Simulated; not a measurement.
Input file:

```
crystal:
  periodic: [false, false, false]
  atoms:
    - {symbol: Si, position_ang: [-1.379574, 0.639091, 0.461852]}
    - {symbol: O, position_ang: [-0.070431, -0.850869, 0.857982]}
    - {symbol: C, position_ang: [1.348241, -0.644451, 0.810438]}
    - {symbol: H, position_ang: [-0.335512, -1.217689, 1.707562]}
    - {symbol: H, position_ang: [-0.262995, 1.652262, 0.738059]}
    - {symbol: C, position_ang: [-1.111883, 0.538035, -1.428896]}
    - {symbol: H, position_ang: [1.562593, -0.238898, -0.174582]}
    - {symbol: H, position_ang: [1.655060, 0.072314, 1.573061]}
    - {symbol: H, position_ang: [1.861502, -1.599061, 0.938984]}
    - {symbol: H, position_ang: [-1.669900, -0.291405, -1.870310]}
    - {symbol: H, position_ang: [-1.525719, 1.461856, -1.852458]}
    - {symbol: H, position_ang: [-0.071481, 0.478814, -1.761793]}
basis:
  gaussian: {orbitals: def2-TZVPP}
hamiltonian: {xc: pbe0, dispersion: d4}
output: {orbitals: {seedname: orbitals}}
```

Launched as:

```sh
dft run in.yaml --threads 4 --pin off --events-out ev --progress --plain --max-ram 9574MiB
```

The product side of a reaction path; geometry: PBE0-D4/def2-TZVP.

The calculation used RKS PBE0-D4/def2-TZVPP.

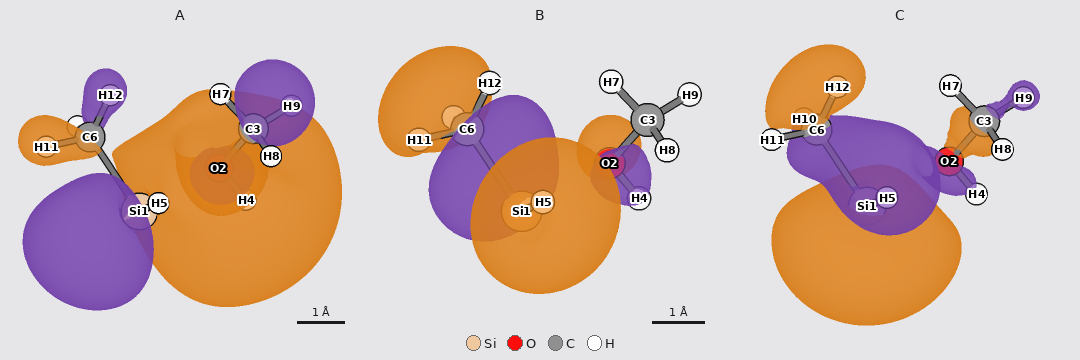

CH4Si···CH4O. Three frontier orbitals at ±0.06 Å⁻³ᐟ² (orange and purple are the two phases), in no order.

> Which picture is the HOMO−1, the HOMO and the LUMO?

B is the HOMO−1 (−7.84 eV). It lies mainly on Si1 (about 30 %), C6 (about 30 %) and H5 (about 25 %). C is the HOMO (−5.15 eV). It lies mainly on Si1 (about 75 %), C6 (about 10 %) and H5 (about 10 %). A is the LUMO (−0.40 eV). By Hirshfeld shares it lies mainly on Si1 (about 40 %), H4 (about 20 %), O2 (about 10 %) and C3 (about 10 %).

> What is the HOMO–LUMO gap?

4.75 eV between the orbital energies.

Time and hardware: the PBE0-D4/def2-TZVPP run behind this (12 atoms in its input) took 2.4 s on 4 threads of Arm Neoverse V1. The host was shared with other jobs. The program was a development build.
